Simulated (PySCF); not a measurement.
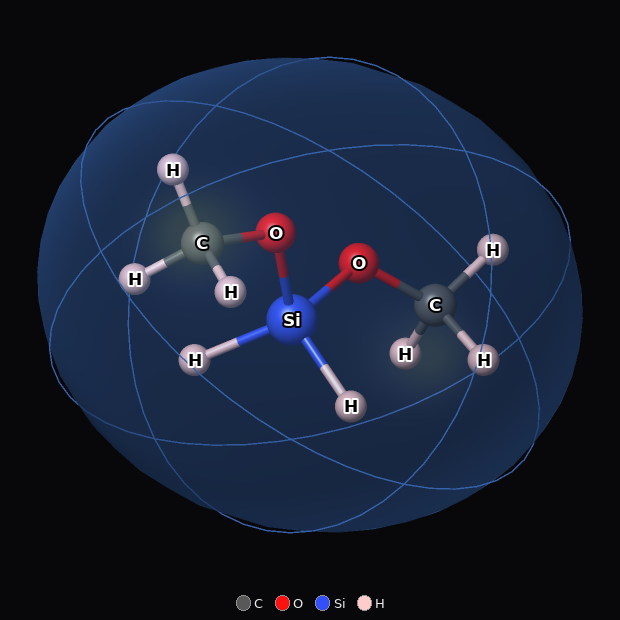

The ellipsoid shows the static dipole polarisability: its half-axes are proportional to the principal values. Geometry: a frame of a GFN2-xTB molecular-dynamics simulation, not a minimum. Level of theory: PBE0/def2-SVPD (PySCF 2.14.0).

**How large and how anisotropic is the polarisability?**

Principal values 52.6, 53.2, 71.1 bohr³; mean 59.0 bohr³ (8.74 Å³); anisotropy 18.2 bohr³, so the longest axis is 1.35 times the shortest.

Run time: the TDDFT PBE0/def2-SVPD run behind this (13 atoms in its input) took 24 s on one thread of Intel Xeon at 2.7 GHz, with a peak memory of 0.73 GiB. The host was shared with other jobs.
